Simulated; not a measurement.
# Run report: LiO (charge +1), geometry relaxation

- system: LiO (lithium oxide), charge +1
- method: MP2/aug-cc-pVDZ, UHF

The geometry was optimised with MP2/aug-cc-pVDZ. Figures and captions count atoms from 1; the log counts them from 0 in places.

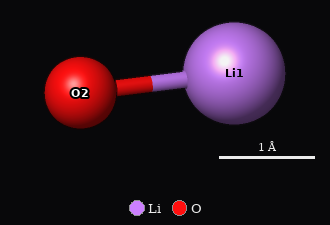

*The starting structure (ball-and-stick view, seen at a tilt; atoms are numbered from 1 in the order of the input). Sticks mark near contacts.*

Bond lengths as drawn: Li–O 1.70 Å.

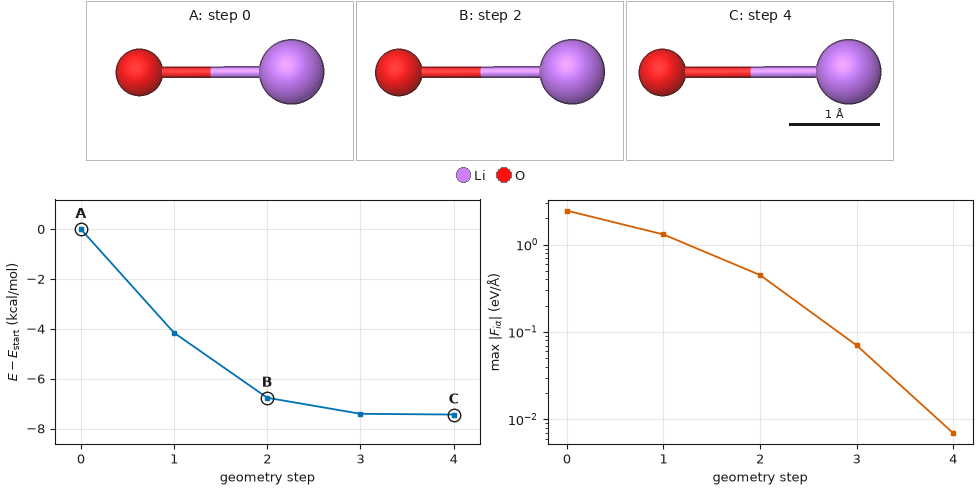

*Frames of the relaxation (ball-and-stick view, seen on its broad side) above the curves, on which the letters mark them (the first geometry is step 0 here and step 1 in the log).*

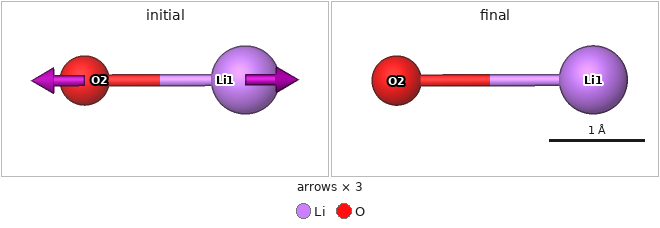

*Before (left) and after (right) the relaxation, at one scale (ball-and-stick view, seen on its broad side). The pink arrows give the displacements, magnified 3 times.*

After 4 geometry steps the energy has fallen by 7.44 kcal/mol. The largest force component goes from 2.4 to 0.007 eV/Å. The largest moves after the best rigid fit, 0.19 Å, are those of Li1 and O2. By element the largest moves are O 0.19 Å, Li 0.19 Å. Distances before and after: Li1–O2 1.695 → 2.075 Å. (Atoms are counted from 1 in the order of the input.)

The input that produced these results follows, with the program's output.

Input
```yaml
crystal:
  periodic: [false, false, false]
  atoms:
    - {symbol: Li, position_ang: [-0.000000, -0.000000, -0.064813]}
    - {symbol: O, position_ang: [0.000000, 0.000000, 1.630613]}
basis:
  gaussian: {orbitals: aug-cc-pVDZ}
correlation: {method: mp2}
magnetization: {spin_polarized: true, initial_magnetization: 0}
relax: {}
total_charge: 1
```

Launched with:
```bash
dft run run.yaml --threads 1 --pin off --max-ram 3480MiB --events-out events.jsonl --progress --plain --runs-dir runs
```

What the program printed
```
The last accepted step is kept in runs//last_step.txt (removed where the run ends without a failure and the disk answers)
Functional definition: HF
  name "HF"
  exchange = exact_x
  correlation = 0
these checks for a lower state are left out or cut short: cluster_reference
448 factors; integrals over basis functions are off by at most 3.1e-4 eV
mean field evaluation 1: about -2227.4514 eV, gradient 1.9e1 eV
mean field evaluation 2: about -2227.4514 eV, gradient 1.9e1 eV
mean field evaluation 4: about -2228.8453 eV, gradient 2.6e-1 eV
mean field evaluation 8: about -2228.8452 eV, gradient 1.9e-5 eV
mean field evaluation 16: about -2231.2853 eV, gradient 1.5e0 eV
mean field evaluation 32: about -2227.4514 eV, gradient 1.9e1 eV
mean field evaluation 64: about -2221.5779 eV, gradient 3.6e1 eV
mean field evaluation 96: about -2230.7526 eV, gradient 8.4e-1 eV
mean field evaluation 128: about -2230.7474 eV, gradient 2.2e-3 eV
mean field -2231.30588023 eV, -81.9989786649 hartree, gradient 1.5e-6 eV, S^2 1.007818; 16 other end points of the search recorded, 0 dependent functions left out
1 core orbitals not correlated: weight in the atoms' cores, before any rotation towards them, 1.000 or more for the frozen orbitals, at most 0.000 for the correlated occupied ones
reference -2231.30588023 eV, -81.9989786649 hartree; 4, 4 occupied and 41, 41 virtual orbitals, 448 factors
second order -3.03375921 eV of doubles, -0.00000000 eV of singles
the calculation of the forces begins
mean field evaluation 160: about -2231.3056 eV, gradient 5.0e-3 eV
relax step   1: F+E_penalty+E_count = -2234.33963944 eV  Δ(F+E_penalty+E_count) = +0.000e0 eV  max|allowed force component| = 2.447e0 eV/Å  Δτ_max = 0.0000 Å  (504 SCF iters, accepted)
these checks for a lower state are left out or cut short: starts, cluster_reference, orbital_swaps, neighbouring_geometries, increment
448 factors; integrals over basis functions are off by at most 3.4e-4 eV
mean field -2231.51083062 eV, -82.0065104528 hartree, gradient 3.5e-6 eV, S^2 1.007827; 0 other end points of the search recorded, 0 dependent functions left out
1 core orbitals not correlated: weight in the atoms' cores, before any rotation towards them, 1.000 or more for the frozen orbitals, at most 0.000 for the correlated occupied ones
reference -2231.51083062 eV, -82.0065104528 hartree; 4, 4 occupied and 41, 41 virtual orbitals, 448 factors
second order -3.00913776 eV of doubles, -0.00000000 eV of singles
the calculation of the forces begins
relax step   2: F+E_penalty+E_count = -2234.51996838 eV  Δ(F+E_penalty+E_count) = -1.803e-1 eV  max|allowed force component| = 1.307e0 eV/Å  Δτ_max = 0.0493 Å  (25 SCF iters, accepted)
these checks for a lower state are left out or cut short: starts, cluster_reference, orbital_swaps, neighbouring_geometries, increment
448 factors; integrals over basis functions are off by at most 3.7e-4 eV
mean field -2231.64658840 eV, -82.0114994594 hartree, gradient 4.0e-6 eV, S^2 1.007843; 0 other end points of the search recorded, 0 dependent functions left out
1 core orbitals not correlated: weight in the atoms' cores, before any rotation towards them, 1.000 or more for the frozen orbitals, at most 0.000 for the correlated occupied ones
reference -2231.64658840 eV, -82.0114994594 hartree; 4, 4 occupied and 41, 41 virtual orbitals, 448 factors
second order -2.98643272 eV of doubles, -0.00000000 eV of singles
the calculation of the forces begins
relax step   3: F+E_penalty+E_count = -2234.63302112 eV  Δ(F+E_penalty+E_count) = -1.131e-1 eV  max|allowed force component| = 4.486e-1 eV/Å  Δτ_max = 0.0685 Å  (25 SCF iters, accepted)
these checks for a lower state are left out or cut short: starts, cluster_reference, orbital_swaps, neighbouring_geometries, increment
448 factors; integrals over basis functions are off by at most 3.9e-4 eV
mean field -2231.68270709 eV, -82.0128267968 hartree, gradient 3.7e-6 eV, S^2 1.007864; 0 other end points of the search recorded, 0 dependent functions left out
1 core orbitals not correlated: weight in the atoms' cores, before any rotation towards them, 1.000 or more for the frozen orbitals, at most 0.000 for the correlated occupied ones
reference -2231.68270709 eV, -82.0128267968 hartree; 4, 4 occupied and 41, 41 virtual orbitals, 448 factors
second order -2.97818517 eV of doubles, -0.00000000 eV of singles
the calculation of the forces begins
relax step   4: F+E_penalty+E_count = -2234.66089226 eV  Δ(F+E_penalty+E_count) = -2.787e-2 eV  max|allowed force component| = 7.034e-2 eV/Å  Δτ_max = 0.0921 Å  (24 SCF iters, accepted)
these checks for a lower state are left out or cut short: starts, cluster_reference, orbital_swaps, neighbouring_geometries, increment
448 factors; integrals over basis functions are off by at most 3.9e-4 eV
mean field -2231.68357500 eV, -82.0128586917 hartree, gradient 2.9e-6 eV, S^2 1.007859; 0 other end points of the search recorded, 0 dependent functions left out
1 core orbitals not correlated: weight in the atoms' cores, before any rotation towards them, 1.000 or more for the frozen orbitals, at most 0.000 for the correlated occupied ones
reference -2231.68357500 eV, -82.0128586917 hartree; 4, 4 occupied and 41, 41 virtual orbitals, 448 factors
second order -2.97863463 eV of doubles, -0.00000000 eV of singles
the calculation of the forces begins
mean field evaluation 192: about -2231.6834 eV, gradient 3.7e-3 eV
relax step   5: F+E_penalty+E_count = -2234.66220963 eV  Δ(F+E_penalty+E_count) = -1.317e-3 eV  max|allowed force component| = 6.964e-3 eV/Å  Δτ_max = 0.0200 Å  (25 SCF iters, accepted)
these checks for a lower state are left out or cut short: cluster_reference
448 factors; integrals over basis functions are off by at most 3.9e-4 eV
mean field evaluation 224: about -2231.1671 eV, gradient 5.4e-6 eV
mean field evaluation 256: about -2231.1936 eV, gradient 2.5e-3 eV
mean field evaluation 288: about -2231.1662 eV, gradient 4.7e-1 eV
mean field -2231.68357500 eV, -82.0128586917 hartree, gradient 2.9e-6 eV, S^2 1.007859; 12 other end points of the search recorded, 0 dependent functions left out
1 core orbitals not correlated: weight in the atoms' cores, before any rotation towards them, 1.000 or more for the frozen orbitals, at most 0.000 for the correlated occupied ones
reference -2231.68357500 eV, -82.0128586917 hartree; 4, 4 occupied and 41, 41 virtual orbitals, 448 factors
second order -2.97863463 eV of doubles, -0.00000000 eV of singles
the calculation of the forces begins
Total energy: -2234.66220963 eV, -82.1223214953 hartree
Atom 0 at    -0.000000     0.000000    -0.254692 Å, force     0.000000     0.000000    -0.006964 eV/Å
Atom 1 at     0.000000    -0.000000     1.820492 Å, force    -0.000000    -0.000000     0.006964 eV/Å
Dipole moment:    -0.000000    -0.000000    -1.356158 e Å
Checks for a lower state left out: cluster_reference
```

Trajectory as extended XYZ (Å, eV, eV/Å), 5 frames, from step=1 to step=5
```
2
Properties=species:S:1:pos:R:3:forces:R:3 step=1 energy=-2234.33964
Li    0.0000    0.0000   -0.0648    0.0000   0.0000  -2.4474
O     0.0000    0.0000    1.6306    0.0000   0.0000   2.4474
2
Properties=species:S:1:pos:R:3:forces:R:3 step=2 energy=-2234.51997
Li    0.0000    0.0000   -0.1141    0.0000   0.0000  -1.3065
O     0.0000    0.0000    1.6799    0.0000   0.0000   1.3065
2
Properties=species:S:1:pos:R:3:forces:R:3 step=3 energy=-2234.63302
Li    0.0000    0.0000   -0.1826    0.0000   0.0000  -0.4486
O     0.0000    0.0000    1.7484    0.0000   0.0000   0.4486
2
Properties=species:S:1:pos:R:3:forces:R:3 step=4 energy=-2234.66089
Li    0.0000    0.0000   -0.2747    0.0000   0.0000   0.0703
O     0.0000    0.0000    1.8405    0.0000   0.0000  -0.0703
2
Properties=species:S:1:pos:R:3:forces:R:3 step=5 energy=-2234.66221
Li    0.0000    0.0000   -0.2547    0.0000   0.0000  -0.0070
O     0.0000    0.0000    1.8205    0.0000   0.0000   0.0070
```

Key numbers

```tsv
quantity	value
outcome	converged
total energy	−82.122321 hartree
SCF energy	−82.012859 hartree
MP2 energy	−82.122321 hartree
correlation energy	−0.109463 hartree
basis functions	46
largest force	0.007 eV/Å
⟨S²⟩	1.008
SCF solution under orbital rotations	stable
hardware	1 thread of Arm Neoverse V1, 24 GiB of memory available, shared host
wall time	3.9 s
peak memory	0.095 GiB
```

Notes

⟨S²⟩ is 1.01 against 0.00 for a pure state: the solution is spin-contaminated.
